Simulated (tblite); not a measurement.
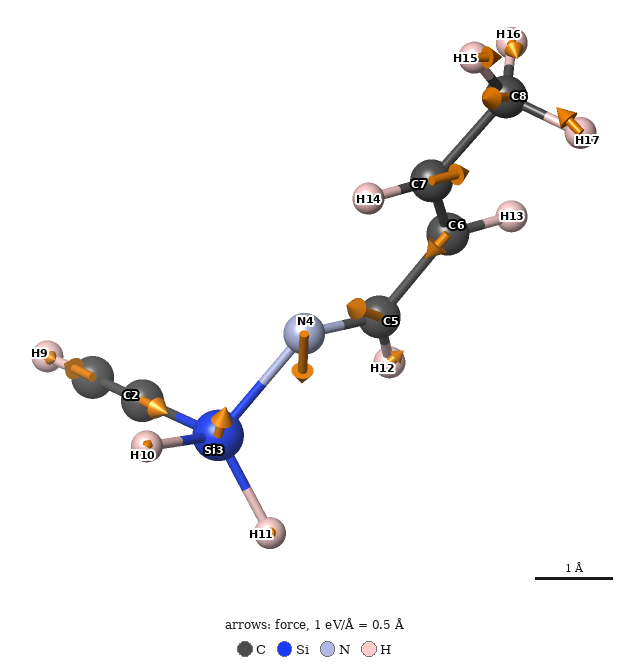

Starting geometry of C$_{6}$H$_{9}$NSi with the computed forces as orange arrows. Style: ball-and-stick. Shown from a free direction.

All numbers below come from tblite 0.8.0, GFN2-xTB geometry optimisation, gas phase. 

### Is this structure relaxed? If not, where do the atoms go?

It isn't relaxed: the largest force vector, on the N atom, is 1.95 eV/Å. The final displacements have little in common with the starting forces (cosine between the two patterns 0.20). The largest move after the best rigid fit is that of an H atom, 1.77 Å. By element the largest moves are H 1.77 Å, C 0.84 Å, N 0.52 Å, Si 0.38 Å. Among the contacts that change: N–Si 1.792 → 1.713 Å, C–N 1.290 → 1.259 Å, C–H 1.116 → 1.090 Å, C–C 1.502 → 1.484 Å. Among the angles between lasting bonds that change: Si–N–C 118.2° → 135.0°, C–C–C 116.6° → 125.1°, C–C–H 122.3° → 114.9°. Among other motions, groups turn about N–Si by about 55°, C–C by about 55°. Over 213 geometry steps the energy falls by 43.5 kJ/mol. The run took 1.3 s on 1 thread of Arm Neoverse V2 (shared host).
